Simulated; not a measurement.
```sh
dft run in.yaml --threads 2 --pin off --events-out ev --progress --plain --max-ram 4352MiB
```

```yaml
crystal:
  periodic: [false, false, false]
  atoms:
    - {symbol: O, position_ang: [-0.465202, -1.720966, -0.789169]}
    - {symbol: B, position_ang: [-0.228802, 1.037233, 0.187485]}
    - {symbol: F, position_ang: [-0.876797, 0.072228, -0.473725]}
    - {symbol: Cl, position_ang: [1.337847, 0.532298, 0.919438]}
basis:
  gaussian: {orbitals: "def2-TZVPPD.json"}
total_charge: -1
hamiltonian: {xc: {name: wB97M-V}}
```

Describe the molecule in this file.

It has 4 atoms: 1 boron, 1 chlorine, 1 oxygen and 1 fluorine (BClOF⁻). Judged by distances it falls into 2 fragments: O, BClF. The point group is Cs. All atoms lie on one plane. Coordination: 1 B bent.

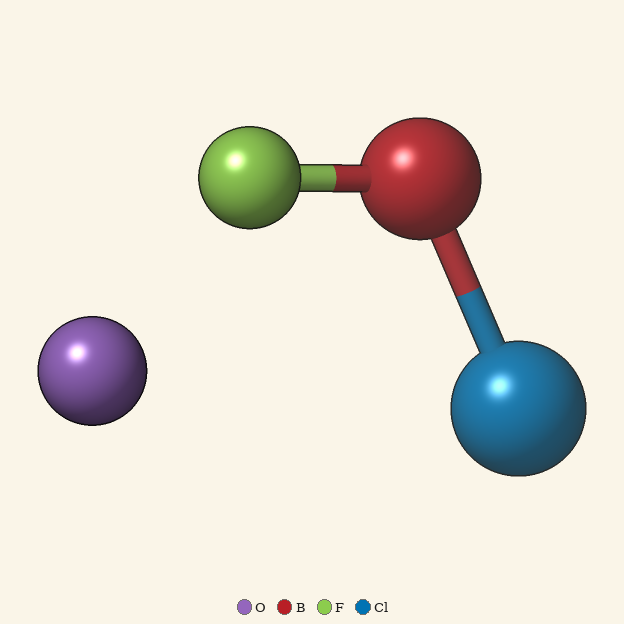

The wB97M-V/def2-TZVPPD run behind this (4 atoms in its input) took 3.4 s on 2 threads of AMD EPYC 9R45. The host was shared, so the time is rough. The program was a development build.
